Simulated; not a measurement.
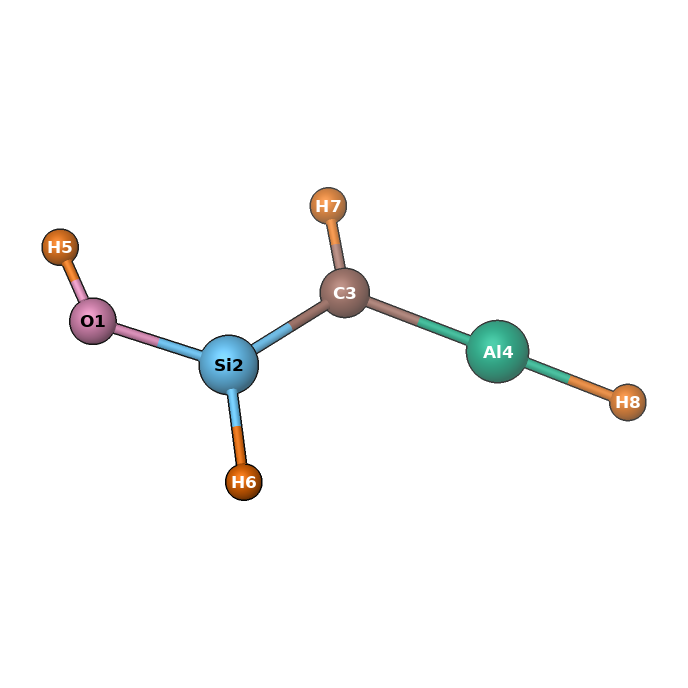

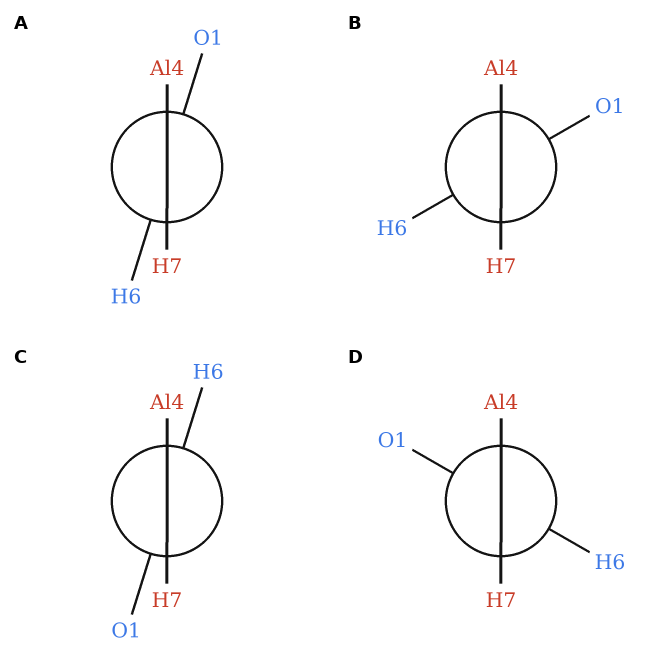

Distant atoms are faded towards the background colour. Bonds that would overlap in a projection are set slightly apart. The species has charge +1 and is a spin singlet. The geometry was computed by an optimisation with PBE0-D4/def2-TZVP. No frequency run is at hand to confirm it as a minimum.

Q: Which Newman projection shows the view along C3–Si2, with C3 in front?

A: C. The torsion angle Al4–C3–Si2–O1 is 180°, antiperiplanar (anti).

Cost: the PBE0-D4/def2-TZVP run behind this (8 atoms in its input) took 17 s of wall time on 2 threads of Intel Xeon 6975P-C. The host was shared, so the time is rough. The program was a development build.
